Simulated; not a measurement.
# Ag wire along [110], 2 atoms a period: bands by functional and under strain, part 2 of 3

Aim: is the Ag wire along [110], 2 atoms a period a metal or a semiconductor?

DFT PBE, plane waves, PAW; relaxation of a wire's period (the session's first sound run).

So far. Step 2 (The relaxed wire): The cell's length comes to 2.725 Å with spin left out.

**3. Bands of the perfect wire**

This step: DFT PBE, plane waves, PAW; channels and complex bands of a perfect wire.

At the relaxed period the Bloch states of the perfect wire are found at each energy: those that move forward count the open channels, and those that decay describe how a disturbance dies away inside the wire itself. An energy step of 0.035 eV is under the 0.039 eV that the program asks for its thermal average at 300 K.

input.yaml

```yaml
crystal:
  lattice:
    - [8.875, 0.0, 0.0]
    - [0.0, 8.267, 0.0]
    - [0.0, 0.0, 2.7249473375]
  atoms:
    - { symbol: Ag, position: [0.394325094, 0.407961424, 0.0] }
    - { symbol: Ag, position: [0.605674906, 0.592068402, 0.5] }
kpoints:
  mp_grid: { grid: [1, 1, 30] }
  band_path: { path: ["Γ", Z], npoints: 50 }
scf:
  occupations: { method: fermi_dirac, width: 0.05 }
hamiltonian:
  xc: pbe
output:
  transmission:
    e_range: [-2, 2]
    de: 0.035
    kmesh: [1, 1]
    reduced_basis: true
    leads: [[0, 0]]
  dos: { e_range: [-5, 4] }
  write_potential: true
  write_density: true
  volumetric_format: npy
  elf: true
```

Command:

```bash
$ dft run input.yaml --threads 8 --pin off --max-ram 16384MiB --backend cpu --events-out ev --progress --plain --runs-dir out
```

Numbers of over 12 decimals in the logs are rounded to 6 here.

What it wrote:

```text
[...]
Crystal: 2 atoms, lattice volume = 199.928 Å³
Basis set: ecut = 420 eV, 3955 PW (Γ)
Bands: 23, of which v1, the nominal top of the filled ones, is band 19 counted from 1 (18 counted from 0)
Symmetry: 4 space group operations
[...]
k-points: 16 of 30
[...]
SCF iter   1: F=—  HF=-15179.141224 eV  |F-HF|=—  |Δ(HF+E_count)|=         —  Δρ=1.11e-3  dr2=6.58e-3  ethr=1.77e-3  ⟨swp⟩=6.1  Hψ=1660  notcnv=0
[...]
SCF iter   7: F=-15179.141082 eV  HF=-15179.141082 eV  |F-HF|=1.42e-8  |Δ(HF+E_count)|=   5.11e-7  Δρ=2.73e-6  dr2=1.59e-8  ethr=2.63e-10  ⟨swp⟩=4.9  Hψ=1041  notcnv=0
SCF 1 converged in 7 iterations: F = -15179.141082 eV  dr2 = 1.59e-8
[...]
NSCF: frozen V_eff on 51 k-points
transmission: 4 of 24 steps passed
transmission: 8 of 24 steps passed
[...]
transmission: 24 of 24 steps passed
WARN: The output density's exchange-correlation potential varies sharply where the density is thin. Do not read a vacuum level from v_tot or v_xc, or from such a field of the output density. On a cell that repeats whose density bears no net charge and no dipole along the vacuum's axis use v_es (v_loc + v_h of the components); under efield.dipole_correction with no amplitude use v_es + v_field, which holds any externa [...]
SCF converged after 7 iterations
Free energy (F): -15179.141082 eV
[...]
Internal energy: -15179.133855 eV  (E = F + TS)
E sigma→0 (E₀):  -15179.137468 eV
Entropy (-TS):   -0.007226 eV (-3.613 meV/atom)
Fermi energy:    -0.700113 eV
[...]
--- Band table (eV; the first three rows and the last of 16) ---
  k-point 0: bands = [... 15 lower, -3.5382, -3.5335, -3.3756, -3.0767, -1.0068, 1.2102, 1.4542, 2.7501]
  k-point 1: bands = [... 15 lower, -3.5498, -3.5313, -3.3972, -3.0875, -0.9817, 1.2464, 1.4936, 2.7765]
  k-point 2: bands = [... 15 lower, -3.5809, -3.5299, -3.4595, -3.1104, -0.9075, 1.3529, 1.6090, 2.8552]
  k-point 15: bands = [... 15 lower, -3.7884, -3.1935, -3.1935, 1.8617, 1.8617, 4.6848, 4.6848, 6.5817]
--- Transmission ---
  basis      : 643 plane waves across, 4 finite elements along
  points     : 1, standing for a mesh of 1 x 1
  filling    : by the input's occupations and mesh, since the crystals that have channels conduct as metals do. If one of these is a semiconductor, that mesh has misplaced its level
  energies   : 115 from -2.000000 to 1.990000 eV about the Fermi level, 0.035000 eV apart; the leads are filled to 0.000000 eV, and channels, transmission and decay are at -0.005000 eV
  crystal 0  : Ag2, at the sites [0, 0], period 2.7249 Å: whole cells are its period
    offset         : up to 0.0000 Å between an atom of the period and one for which it stands
    filled         : 10.5 meV under the level at which it is neutral
    channels       : 2.000000e0 a spin
    conductance    : 2.1121e14 S/m² at 300 K; may be off by some 0.0 % by where its bands' edges are placed, 0.0 % from the distance to neutral
```

It took 19 s on 8 threads of Arm Neoverse V2, shared host; peak memory 1 GiB; 1.8 min of CPU time.

Numbers from this step:

```yaml
channels_at_the_energy_nearest_the_fermi_level_one_spin: 2
conductance_of_the_lead_as_this_run_defines_it: 2.000 G₀
band_gap: 0 eV
```

The open channels of the lead, one spin by energy, zero at the Fermi level:

| energy (eV) | open channels of the lead, one spin |
| --- | --- |
| -2.000 | 1 |
| -1.790 | 1 |
| -1.615 | 1 |
| -1.405 | 1 |
| -1.195 | 1 |
| -0.985 | 1 |
| -0.810 | 1 |
| -0.600 | 1 |
| -0.390 | 1 |
| -0.215 | 2 |
| -0.005 | 2 |
| 0.205 | 2 |
| 0.415 | 2 |
| 0.590 | 2 |
| 0.800 | 2 |
| 1.010 | 2 |
| 1.185 | 2 |
| 1.395 | 2 |
| 1.605 | 2 |
| 1.815 | 2 |

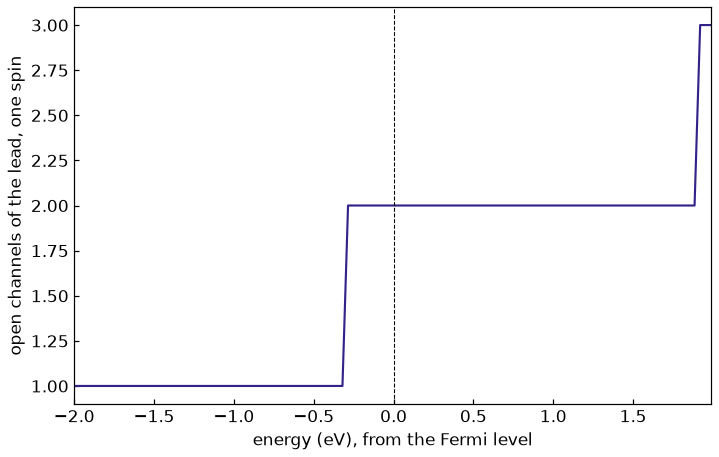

Open channels of the lead, one spin, plotted against energy.

The slowest values at each energy, most degenerate partners merged, listed up to 1.5 1/Å. Im kz of the slowest decaying states against energy, zero at the Fermi level:

| energy (eV) | decay 1 (Å⁻¹) | decay 2 (Å⁻¹) | decay 3 (Å⁻¹) | decay 4 (Å⁻¹) |
| --- | --- | --- | --- | --- |
| -2.000 | 0.309 | 0.353 | 0.368 | 0.477 |
| -1.510 | 0.396 | 0.436 | 0.452 | 0.493 |
| -0.985 | 0.371 | 0.437 | 0.469 | 0.595 |
| -0.495 | 0.207 | 0.450 | 0.474 | 0.627 |
| -0.005 | 0.443 | 0.459 | 0.638 | 0.729 |
| 0.485 | 0.418 | 0.422 | 0.636 | 0.780 |
| 1.010 | 0.355 | 0.369 | 0.617 | 0.827 |
| 1.500 | 0.250 | 0.294 | 0.581 | 0.844 |

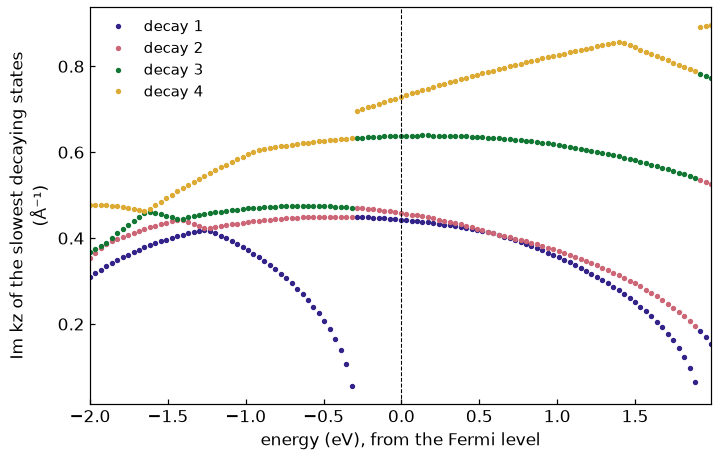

Im kz of the slowest decaying states against energy.

Electronic bands along the path, in eV, zero at the Fermi level:

| point | band 16 | band 17 | band 18 | band 19 | band 20 | band 21 | band 22 | band 23 |
| --- | --- | --- | --- | --- | --- | --- | --- | --- |
| Γ | -2.84 | -2.83 | -2.68 | -2.38 | -0.31 | 1.91 | 2.15 | 3.45 |
| Z | -3.09 | -2.49 | -2.49 | 2.56 | 2.56 | 5.38 | 5.38 | 7.28 |

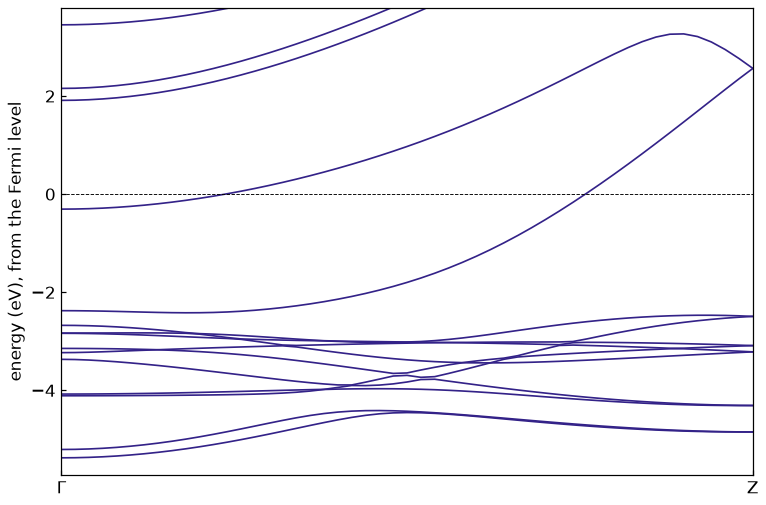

Electronic bands along the path.

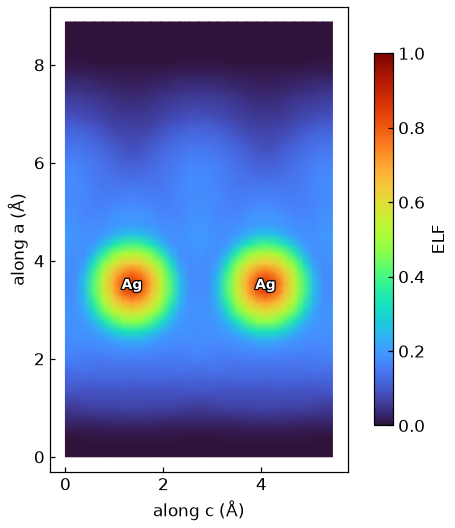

ELF in the ca plane at fractional y = 0.408, with atoms of Ag within 0.2 Å of it. It is the smooth field of the valence electrons, not physical close to the nuclei. The map starts off the cell's origin, so that atoms lie inside it.

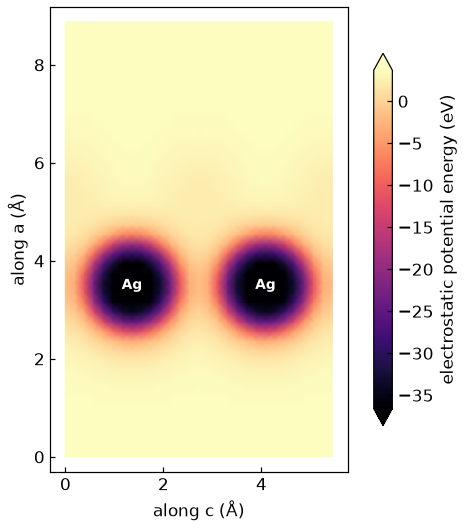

Electrostatic potential energy in the ca plane at fractional y = 0.408, with atoms of Ag within 0.2 Å of it. With pseudopotentials it is smooth inside the atoms' cores, unlike the true potential. The map starts off the cell's origin, so that atoms lie inside it.

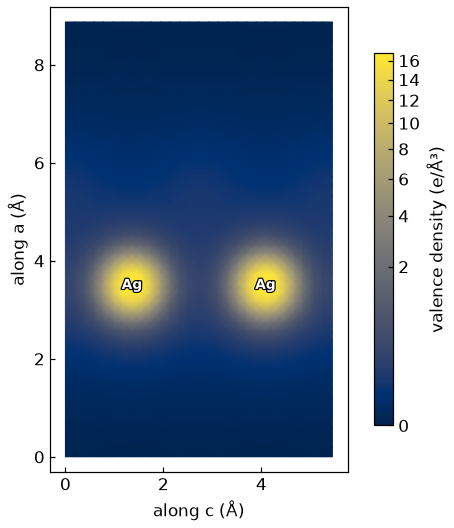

Valence density in the ca plane at fractional y = 0.408, with atoms of Ag within 0.2 Å of it. It is the smooth field of the valence electrons, not physical close to the nuclei. The map starts off the cell's origin, so that atoms lie inside it. The colour scale is stretched toward low values.

By hand: the program gives 2.1121 × 10^14 S/m² over the cell's cross-section of 73.37 Å² = 7.337 × 10^-19 m², so one cell conducts 1.550 × 10^-4 S. Divided by G0 = 2e²/h = 7.748 × 10^-5 S this is 2.00 G0, a resistance of 6.45 kΩ.

At the computed energy nearest the Fermi level there are 2 channels a spin, and the thermal average gives 2.00 G₀.

**4. Another level of theory, level LDA, cutoff 420 eV**

This step: DFT LDA, plane waves, PAW; bands of a perfect wire at the PBE geometry.

The atoms stay at the PBE geometry and the functional changes. At fixed atoms LDA and the gradient-corrected functionals usually give like bands; this run checks that. Against the first PBE run of this kind, the mesh along the wire has 23 points against 30.

input.yaml, the sections that differ from step 3:

```yaml
kpoints:
  mp_grid: { grid: [1, 1, 23] }
  band_path: { path: ["Γ", Z], npoints: 50 }
hamiltonian:
  xc: lda
# crystal, scf: as in step 3
# output: removed
```

What it wrote:

```text
[...]
Crystal: 2 atoms, lattice volume = 199.928 Å³
Basis set: ecut = 420 eV, 3955 PW (Γ)
Bands: 23, of which v1, the nominal top of the filled ones, is band 19 counted from 1 (18 counted from 0)
Symmetry: 4 space group operations
[...]
k-points: 12 of 23
[...]
SCF iter   1: F=—  HF=-14913.304579 eV  |F-HF|=—  |Δ(HF+E_count)|=         —  Δρ=5.43e-3  dr2=6.05e-2  ethr=1.77e-3  ⟨swp⟩=6.3  Hψ=1260  notcnv=0
[...]
SCF iter   8: F=-14913.288189 eV  HF=-14913.288189 eV  |F-HF|=3.76e-9  |Δ(HF+E_count)|=   4.39e-8  Δρ=1.32e-6  dr2=5.35e-9  ethr=2.63e-10  ⟨swp⟩=4.2  Hψ=711  notcnv=0
SCF 1 converged in 8 iterations: F = -14913.288189 eV  dr2 = 5.35e-9
[...]
SCF converged after 8 iterations
Free energy (F): -14913.288189 eV
[...]
Internal energy: -14913.278889 eV  (E = F + TS)
E sigma→0 (E₀):  -14913.283539 eV
Entropy (-TS):   -0.009300 eV (-4.650 meV/atom)
Fermi energy:    -1.063051 eV
[...]
--- Band table (eV; the first three rows and the last of 12) ---
  k-point 0: bands = [... 15 lower, -3.9390, -3.8726, -3.7075, -3.4120, -1.4205, 0.8338, 1.1526, 2.5211]
  k-point 1: bands = [... 15 lower, -3.9335, -3.8919, -3.7448, -3.4329, -1.3780, 0.8961, 1.2219, 2.5670]
  k-point 2: bands = [... 15 lower, -3.9384, -3.9286, -3.8487, -3.4719, -1.2537, 1.0770, 1.4214, 2.7027]
  k-point 11: bands = [... 15 lower, -4.1011, -3.5812, -3.5193, 0.9340, 1.8212, 3.9554, 4.6345, 5.9429]
```

The job ended after 1.2 s (8 threads; peak memory 0.48 GiB; 7.3 s of CPU time).

Numbers from this step:

```
energy at zero smearing : -14913.2835 eV
```

Electronic bands along the path, in eV, zero at the Fermi level:

| point | band 16 | band 17 | band 18 | band 19 | band 20 | band 21 | band 22 | band 23 |
| --- | --- | --- | --- | --- | --- | --- | --- | --- |
| Γ | -2.88 | -2.81 | -2.64 | -2.35 | -0.36 | 1.90 | 2.22 | 3.58 |
| Z | -3.06 | -2.48 | -2.48 | 2.47 | 2.47 | 5.33 | 5.33 | 7.29 |

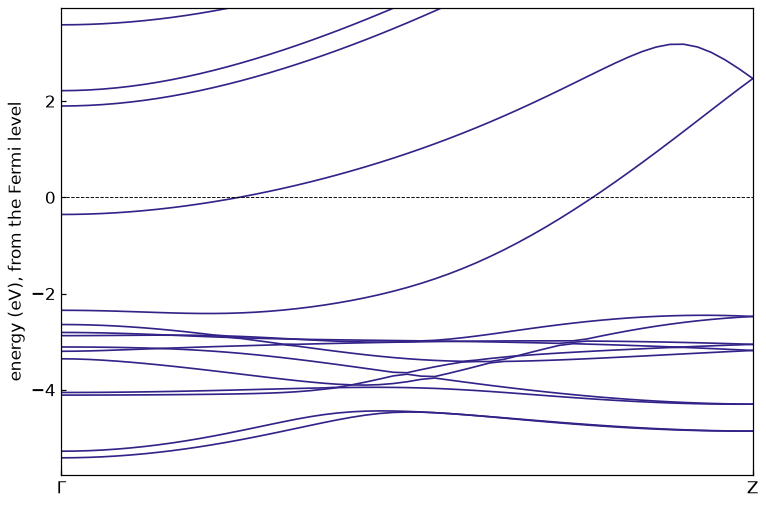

Electronic bands along the path.

Bands cross the Fermi level, as under PBE at the relaxed period.

**5. Levels at the same atoms, level PBEsol, cutoff 420 eV**

This step: DFT PBEsol, plane waves, PAW; bands of a perfect wire at the PBE geometry.

The atoms stay at the PBE geometry and the functional changes. At fixed atoms LDA and the gradient-corrected functionals usually give like bands; this run checks that. Against the first PBE run of this kind, the mesh along the wire has 23 points against 30.

input.yaml, as its differences from that of step 4:

```diff
@@ -14,2 +14,2 @@
 hamiltonian:
-  xc: lda
+  xc: pbesol
```

What it wrote:

```text
[...]
Crystal: 2 atoms, lattice volume = 199.928 Å³
Basis set: ecut = 420 eV, 3955 PW (Γ)
Bands: 23, of which v1, the nominal top of the filled ones, is band 19 counted from 1 (18 counted from 0)
Symmetry: 4 space group operations
[...]
k-points: 12 of 23
[...]
Fermi energy:    -0.758842 eV
[...]
--- Band table (eV; the first three rows and the last of 12) ---
  k-point 0: bands = [... 15 lower, -3.6612, -3.6300, -3.4658, -3.1657, -1.1142, 1.1265, 1.4080, 2.7775]
  k-point 1: bands = [... 15 lower, -3.6571, -3.6493, -3.5028, -3.1847, -1.0718, 1.1887, 1.4764, 2.8231]
  k-point 2: bands = [... 15 lower, -3.6961, -3.6581, -3.6061, -3.2165, -0.9474, 1.3693, 1.6734, 2.9582]
  k-point 11: bands = [... 15 lower, -3.8589, -3.3297, -3.2675, 1.2196, 2.0990, 4.2907, 4.9582, 6.2463]
[key lines of the parts left out:]
SCF converged after 7 iterations
Free energy (F): -15041.913479 eV
```

Run time: 1.1 s. Hardware: 8 threads; peak memory 0.49 GiB; 7.1 s of CPU time.

Bands cross the Fermi level, as under PBE at the relaxed period.

**6. Levels at the same atoms, level r2SCAN, cutoff 500 eV**

This step: DFT r2SCAN, plane waves, PAW; bands of a perfect wire at the PBE geometry.

The atoms stay at the PBE geometry and the functional changes. r2SCAN also reads the kinetic-energy density; it often gives larger moments and wider gaps than PBE, at a higher cost. Against the first PBE run of this kind, the cutoff is 500 eV against 420 and the mesh along the wire has 23 points against 30.

input.yaml, as its differences from that of step 5:

```diff
@@ -14,2 +14,2 @@
 hamiltonian:
-  xc: pbesol
+  xc: r2scan
```

What it wrote:

```text
[...]
Crystal: 2 atoms, lattice volume = 199.928 Å³
Basis set: ecut = 500 eV, 5011 PW (Γ), exchange–correlation on 288×256×80 points (64 copies of the dense FFT grid, shifted against one another)
Bands: 23, of which v1, the nominal top of the filled ones, is band 19 counted from 1 (18 counted from 0)
Symmetry: 4 space group operations
[...]
k-points: 12 of 23
[...]
Fermi energy:    -0.609421 eV
[...]
--- Band table (eV; the first three rows and the last of 12) ---
  k-point 0: bands = [... 15 lower, -3.8755, -3.7103, -3.6960, -3.3910, -0.9892, 1.2782, 1.5963, 2.9277]
  k-point 1: bands = [... 15 lower, -3.8946, -3.7466, -3.7055, -3.3930, -0.9453, 1.3404, 1.6644, 2.9737]
  k-point 2: bands = [... 15 lower, -3.9411, -3.8483, -3.7535, -3.3677, -0.8161, 1.5217, 1.8615, 3.1103]
  k-point 11: bands = [... 15 lower, -4.1018, -3.5338, -3.4719, 1.4958, 2.4145, 4.6212, 5.3241, 6.5325]
[key lines of the parts left out:]
SCF converged after 7 iterations
Free energy (F): -15205.467030 eV
```

It took 2.5 s on 8 threads; peak memory 0.87 GiB.

Electronic bands along the path, in eV, zero at the Fermi level:

| point | band 16 | band 17 | band 18 | band 19 | band 20 | band 21 | band 22 | band 23 |
| --- | --- | --- | --- | --- | --- | --- | --- | --- |
| Γ | -3.27 | -3.10 | -3.09 | -2.78 | -0.38 | 1.89 | 2.21 | 3.54 |
| Z | -3.51 | -2.88 | -2.88 | 2.59 | 2.59 | 5.55 | 5.55 | 7.45 |

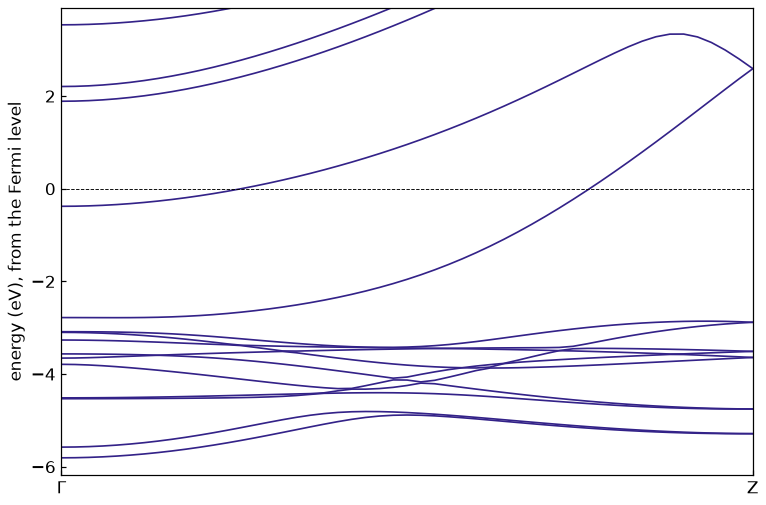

Electronic bands along the path.

Bands cross the Fermi level, as under PBE at the relaxed period.

[end of part 2 of 3]

[Logs are printed without paths, hosts, clocks, repeated set-up lines and the standing remarks that a program may print on its own settings, such as how far it seeks lower states.]

[Hosts, paths, dates, database ids (printed as entryN), source tags and the programs' standing remarks are cut or masked in the printed files.]
